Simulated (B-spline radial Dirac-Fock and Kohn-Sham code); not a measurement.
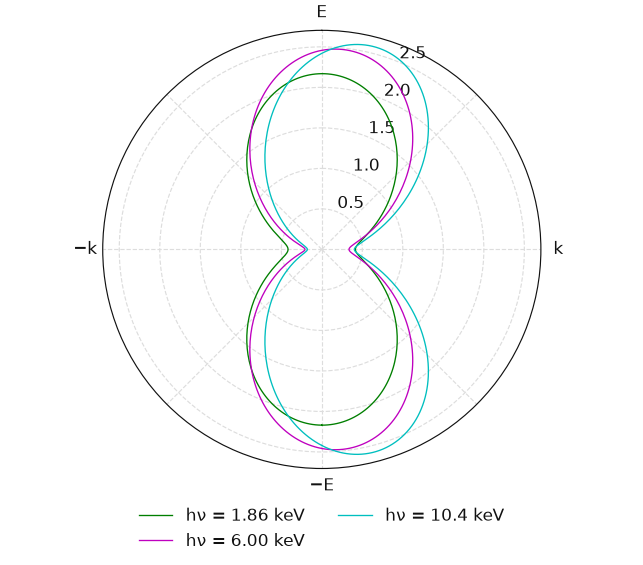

Angular distribution of photoelectrons from P4 (6d3/2) in the plane of the polarisation E (up) and the photon direction k (right), relative to an isotropic one. Species: neutral curium. The calculation used a Dirac–Hartree–Slater potential; 1 + βP₂(cos θ) + (δ + γ cos²θ) sin θ cos φ with E1 and E1–E2 terms (a B-spline radial atomic code). Open shells are averaged over j.

> Is the pattern at 10.4 keV symmetric between forward and backward?

No: 45° forward of E it is 2.1 times the value 45° backward, from the non-dipole terms.

> What are β, γ and δ at 10.4 keV?

β = 1.420, γ = 1.147, δ = 0.112.
